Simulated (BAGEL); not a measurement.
**[AlH4]− (SMILES [AlH4-]): PBE0/def2-TZVPPD (density fitting with qzvpp-jkfit)**

What is the energy change on altering one bond length of [AlH4]− at PBE0/def2-TZVPPD (density fitting with qzvpp-jkfit)? 

Program for the calculation: BAGEL 1.2.2.

### Step 1. The system as given

[AlH4]− has 5 atoms, charge -1, and is taken as a singlet. As SMILES, `[AlH4-]`. Geometry: a GFN2-xTB relaxation, a rough one for these elements and not checked as a minimum.

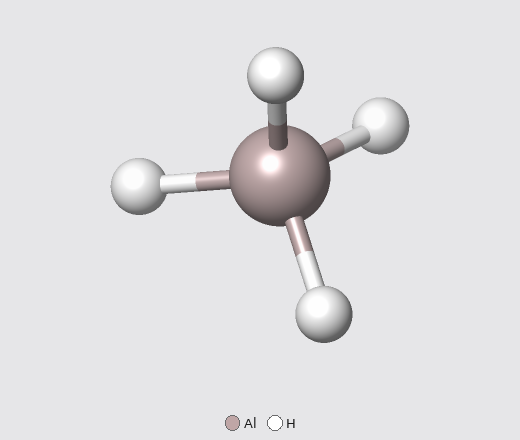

Viewed from a chosen angle; aluminium light grey, hydrogen white.

### Step 2. The energy at PBE0/def2-TZVPPD (density fitting with qzvpp-jkfit)

The input, input.json:

```json
{ "bagel" : [

{
  "title" : "molecule",
  "basis" : "def2-tzvppd.json",
  "df_basis" : "qzvpp-jkfit",
  "angstrom" : true,
  "geometry" : [
    { "atom" : "Al", "xyz" : [   -0.000020,    0.000060,   -0.001080 ] },
    { "atom" : "H", "xyz" : [    1.443510,   -0.504270,    0.556410 ] },
    { "atom" : "H", "xyz" : [   -1.182970,   -0.604500,    0.939130 ] },
    { "atom" : "H", "xyz" : [   -0.203840,   -0.517130,   -1.530710 ] },
    { "atom" : "H", "xyz" : [   -0.056670,    1.625850,    0.036250 ] }
  ]
},
{
  "title" : "ks",
  "xc_func" : "pbe0",
  "charge" : -1
},
{
  "title" : "print",
  "file" : "orbitals.molden",
  "orbitals" : true
}

]}
```

The basis set def2-TZVPPD is read from a file made from the Basis Set Exchange's data (not shown).

On the command line:

```sh
$ BAGEL_NUM_THREADS=1 BAGEL input.json > input.out
```

Standard output:

```text
* using 1 threads per process

  ===============================================================
  ===============================================================

  *** Geometry ***

  { "atom" : "Al", "xyz" : [     -0.000038,      0.000113,     -0.002041 ] },
  { "atom" : "H", "xyz" : [      2.727839,     -0.952932,      1.051463 ] },
  { "atom" : "H", "xyz" : [     -2.235489,     -1.142339,      1.774698 ] },
  { "atom" : "H", "xyz" : [     -0.385202,     -0.977234,     -2.892623 ] },
  { "atom" : "H", "xyz" : [     -0.107091,      3.072411,      0.068503 ] },

  Number of auxiliary basis functions:      200

  Since a DF basis is specified, we compute 2- and 3-index integrals:
    o Being stored without compression. Storage requirement is 0.022 GB

  Number of basis functions:      116
  Number of electrons      :       17

    * METHOD: MOLECULE                             0.05

  *** Kohn-Sham DFT ***

    * Removing 5861 points whose weight is below 1.00e-10
    * Grid points: 68669

  === Nuclear Repulsion ===
    18.1028843584

       - DIIS with orbital gradients will be used.

  === KS iteration (pbe0 / def2-tzvppd.json) ===
      0       -191.96900976          0.14064379           0.17
      1       -168.94653580          0.10667786           0.17
      2       -210.04218295          0.13965895           0.17
      3       -233.44230922          0.11625270           0.17
      4       -233.45795280          0.11931284           0.17
      5       -236.42906694          0.11408572           0.17
      6       -244.27529745          0.03403586           0.17
      7       -244.48088594          0.02291803           0.17
      8       -244.72483851          0.00205145           0.17
      9       -244.72682056          0.00018895           0.17
     10       -244.72684049          0.00002668           0.17
     11       -244.72684083          0.00000563           0.17
     12       -244.72684084          0.00000115           0.17
     13       -244.72684085          0.00000013           0.17
     14       -244.72684085          0.00000005           0.17
     15       -244.72684085          0.00000001           0.17
    * SCF iteration converged.

    * Permanent dipole moment:
           (    0.000092,    -0.000365,     0.003358) a.u.

    * METHOD: KS                                   3.00

    * METHOD: PRINT                                0.02

  ===============================================================
```

Run time: 3.3 s. Hardware: 1 thread of Arm Neoverse V2, shared host; peak memory 0.36 GiB.

### Step 3. The distorted shape

The input, input.json:

```json
{ "bagel" : [

{
  "title" : "molecule",
  "basis" : "def2-tzvppd.json",
  "df_basis" : "qzvpp-jkfit",
  "angstrom" : true,
  "geometry" : [
    { "atom" : "Al", "xyz" : [    0.028305,   -0.812828,   -0.019745 ] },
    { "atom" : "H", "xyz" : [    1.471835,   -1.317158,    0.537745 ] },
    { "atom" : "H", "xyz" : [   -1.154645,   -1.417388,    0.920465 ] },
    { "atom" : "H", "xyz" : [   -0.175515,   -1.330018,   -1.549375 ] },
    { "atom" : "H", "xyz" : [   -0.056670,    1.625850,    0.036250 ] }
  ]
},
{ "title" : "ks", "xc_func" : "pbe0", "charge" : -1 },
{ "title" : "print", "file" : "orbitals.molden", "orbitals" : true }

]}
```

The basis set def2-TZVPPD is read from a file made from the Basis Set Exchange's data (not shown).

On the command line:

```sh
$ BAGEL_NUM_THREADS=1 BAGEL input.json > input.out
```

Standard output:

```text
* using 1 threads per process

  ===============================================================
  ===============================================================

  *** Geometry ***

  { "atom" : "Al", "xyz" : [      0.053489,     -1.536022,     -0.037313 ] },
  { "atom" : "H", "xyz" : [      2.781365,     -2.489068,      1.016191 ] },
  { "atom" : "H", "xyz" : [     -2.181963,     -2.678475,      1.739427 ] },
  { "atom" : "H", "xyz" : [     -0.331675,     -2.513370,     -2.927894 ] },
  { "atom" : "H", "xyz" : [     -0.107091,      3.072411,      0.068503 ] },

  Number of auxiliary basis functions:      200

  Since a DF basis is specified, we compute 2- and 3-index integrals:
    o Being stored without compression. Storage requirement is 0.022 GB

  Number of basis functions:      116
  Number of electrons      :       17

    * METHOD: MOLECULE                             0.05

  *** Kohn-Sham DFT ***

    * Removing 5367 points whose weight is below 1.00e-10
    * Grid points: 69163

  === Nuclear Repulsion ===
    16.5694933752

       - DIIS with orbital gradients will be used.

  === KS iteration (pbe0 / def2-tzvppd.json) ===
      0       -191.39172639          0.13644859           0.17
      1       -168.68447037          0.08470799           0.17
      2       -209.38761982          0.13943247           0.17
      3       -226.91225589          0.12243426           0.17
      4       -227.64098603          0.12378500           0.17
      5       -227.92197702          0.12402155           0.17
      6       -231.02696749          0.12080219           0.17
      7       -196.66545676          0.20483671           0.17
      8       -243.77574893          0.04163951           0.17
      9       -244.58860018          0.01302233           0.17
     10       -244.67710370          0.00267782           0.17
     11       -244.68202242          0.00070885           0.17
     12       -244.68238849          0.00008042           0.17
     13       -244.68239132          0.00001038           0.17
     14       -244.68239141          0.00000093           0.18
     15       -244.68239141          0.00000019           0.17
     16       -244.68239141          0.00000005           0.17
     17       -244.68239141          0.00000002           0.17
     18       -244.68239141          0.00000000           0.17
    * SCF iteration converged.

    * Permanent dipole moment:
           (   -0.041732,     1.198328,     0.030220) a.u.

    * METHOD: KS                                   3.56

    * METHOD: PRINT                                0.02

  ===============================================================
```

Wall time 3.9 s (1 thread of Arm Neoverse V2, shared host); peak memory 0.36 GiB.

### Step 4. Summary of results

At PBE0/def2-TZVPPD (density fitting with qzvpp-jkfit):

```
                                                              quantity          value
                                             first shape: total energy  -244.72684 Eh
                                              first shape: HOMO energy       -2.32 eV
                                              first shape: LUMO energy        4.01 eV
    first shape: HOMO–LUMO gap (to an unbound level, set by the basis)        6.33 eV
                                         distorted shape: total energy  -244.68239 Eh
                                          distorted shape: HOMO energy       -1.41 eV
                                          distorted shape: LUMO energy        3.89 eV
distorted shape: HOMO–LUMO gap (to an unbound level, set by the basis)        5.30 eV
    energy change with the Al1–H5 bond stretched from 1.627 to 2.441 Å       1.210 eV
```

With the Al1–H5 bond stretched from 1.627 to 2.441 Å the energy rises by 1.21 eV (117 kJ/mol). The first shape isn't relaxed at this level, so the change isn't measured from a minimum.
